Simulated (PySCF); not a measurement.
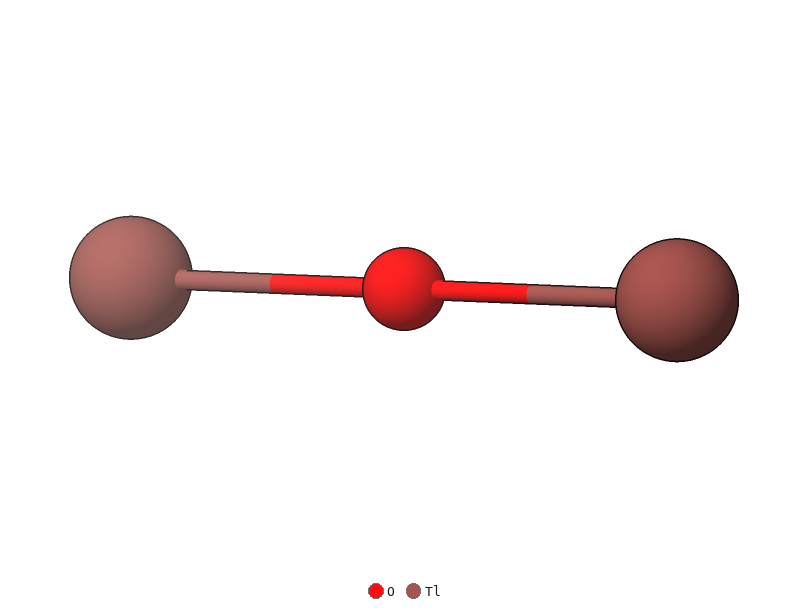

Rendered structure (ball-and-stick style).

Question: Which formula does it have?

Answer: Tl₂O, 3 atoms: 2 thallium and 1 oxygen.

Question: What is the point group of this geometry?

Answer: D∞h.

Question: Count the bonded pairs by element.

Answer: 2 O–Tl. Sticks follow a distance rule.

The parts below concern this one geometry. Atoms keep their numbers from picture to picture. The geometry was computed by an optimisation with B3LYP/def2-TZVP with core potentials.

## Shape

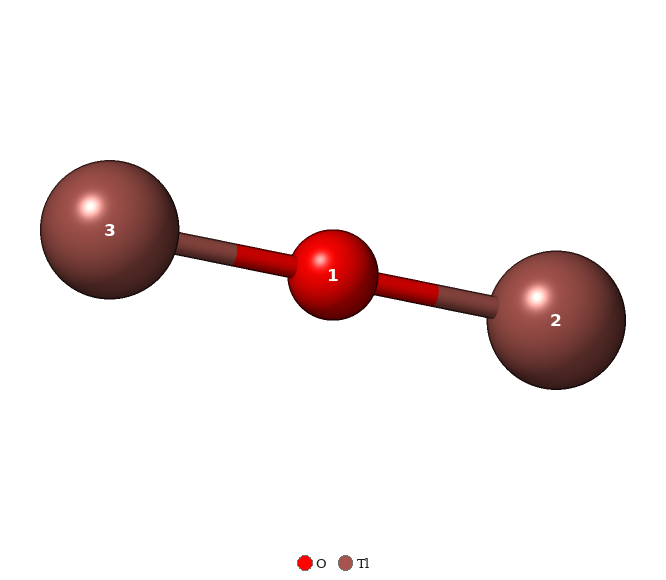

Atoms carry their numbers in the input.

Which atoms are bonded, and how long are the bonds?

```json
{"bond": "O1–Tl2", "length (Å)": "2.114"}
{"bond": "O1–Tl3", "length (Å)": "2.114"}
```

## Charges

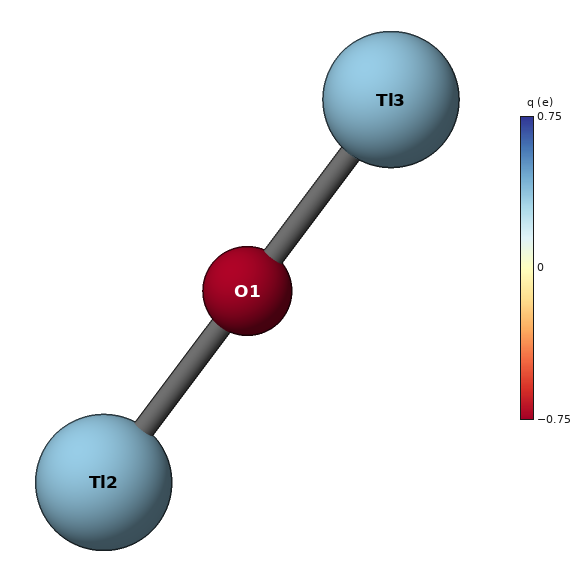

Atoms are coloured by their Mulliken charges. Method: RKS-based B3LYP, O def2-TZVP, Tl def2-TZVP with ECP60; scalar-relativistic core potentials; density fitting (PySCF 2.14.0).

Give the Mulliken charges atom by atom.

```
atom  value (e)
  O1      −0.74
 Tl2       0.37
 Tl3       0.37
```

## Thermal motion

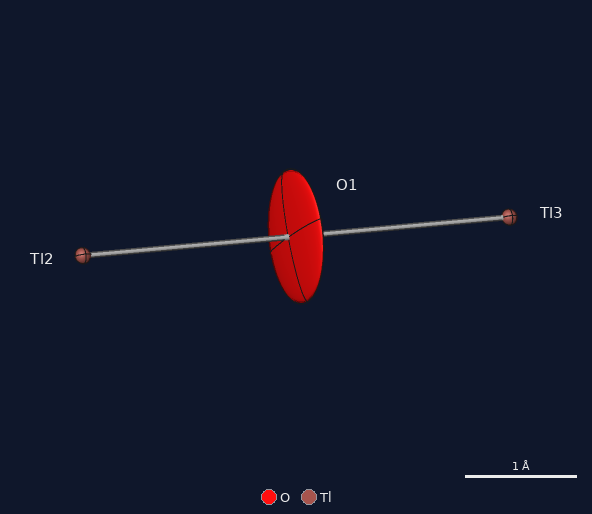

Displacement ellipsoids at the 50 % level, from the internal vibrations of the free molecule (harmonic, no overall translation or rotation; no half-axis is drawn under 0.075 Å). Vibrations computed with RKS-based B3LYP, O def2-TZVP, Tl def2-TZVP with ECP60; scalar-relativistic core potentials; density fitting (PySCF 2.14.0). Temperature: 298 K.

Question: Which atom has the largest mean-square displacement?

Answer: O1, with U_eq = 0.1040 Å².

Give the displacement parameters, one line for each set of equivalent atoms.

| atom | U_eq (Å²) | rms amplitudes (Å) |
| --- | --- | --- |
| O1 | 0.1040 | 0.041, 0.394, 0.394 |
| Tl2, Tl3 | 0.00046 | 0.015, 0.015, 0.030 |

## Electronic properties

Method: RKS-based B3LYP, O def2-TZVP, Tl def2-TZVP with ECP60; scalar-relativistic core potentials; density fitting (PySCF 2.14.0).

Question: What is the HOMO energy (Kohn–Sham orbital)?

Answer: −5.69 eV.

Question: Estimate the harmonic zero-point energy.

Answer: 5.4 kJ/mol.

Question: What is the ideal-gas entropy at 298 K (rigid rotor, harmonic)?

Answer: 323.1 J/(mol K).

Question: What is the HOMO–LUMO gap?

Answer: 4.44 eV.

Mulliken values depend strongly on the basis set and can even reverse the polarity of a bond.

Run time: the PySCF run behind this (3 atoms in its input) needed 34 s (wall time) on 4 threads of Arm Neoverse V2. The host was shared with other jobs.
